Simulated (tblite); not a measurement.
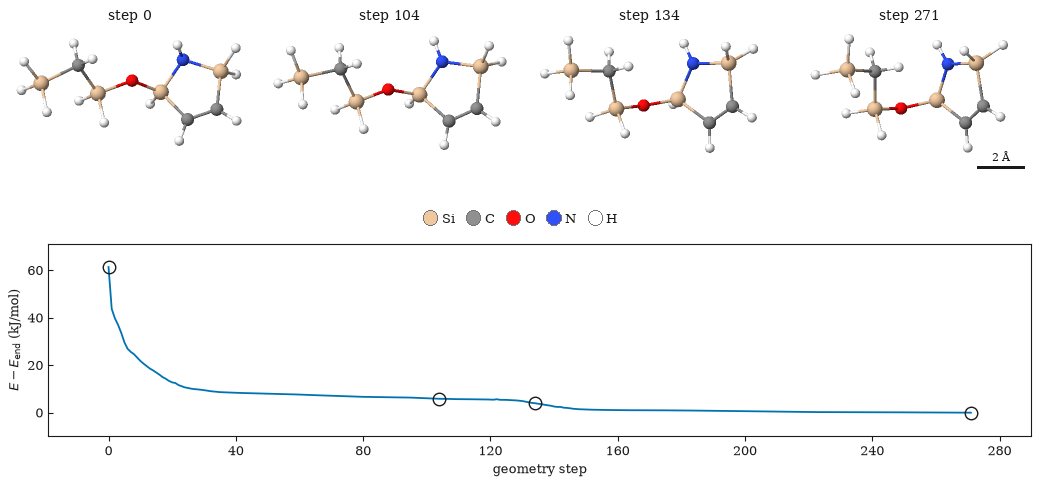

Frames of a relaxation of C₃H₁₃NOSi₄, marked on the history of the run. The picture is a ball-and-stick view, seen at a tilt.

All numbers below come from GFN2-xTB geometry optimisation, gas phase (tblite 0.8.0). 

> What happens along the run?

The atom that moves furthest after the best rigid fit is an H atom (2.77 Å). By element the largest moves are H 2.77 Å, O 1.75 Å, Si 1.67 Å, C 1.01 Å, N 0.73 Å. Near-neighbour distances that change, for instance: C–Si 1.830 → 1.896 Å, C–Si 1.850 → 1.893 Å, O–Si 1.662 → 1.628 Å, H–Si 1.493 → 1.465 Å. Among the angles between lasting bonds that change: Si–N–H 105.7° → 121.1°, Si–N–H 106.6° → 121.3°, Si–N–Si 105.5° → 117.5°. Among other motions, torsion angles change about O–Si by about 140°, O–Si by about 135°. Over 271 geometry steps the energy falls by 61.3 kJ/mol. The run took 6.2 s on 1 thread of Arm Neoverse N1, with other jobs on the host. From step 0 to 104: an H atom moves most (0.94 Å), energy −55.5 kJ/mol. From step 104 to 134: an H atom moves most (1.19 Å), energy −1.86 kJ/mol. From step 134 to 271: an H atom moves most (1.14 Å), energy −3.99 kJ/mol.

```tsv
step	E − E(0), kJ/mol
0	0.00
1	-17.63
2	-21.59
3	-24.37
4	-27.76
5	-31.75
6	-34.46
7	-35.74
8	-36.71
9	-38.12
10	-39.53
24	-50.70
37	-52.80
51	-53.37
65	-53.98
79	-54.64
92	-54.91
106	-55.53
120	-55.83
134	-57.35
147	-59.82
161	-60.28
175	-60.36
189	-60.55
202	-60.75
216	-60.99
230	-61.13
244	-61.19
257	-61.26
271	-61.34
```
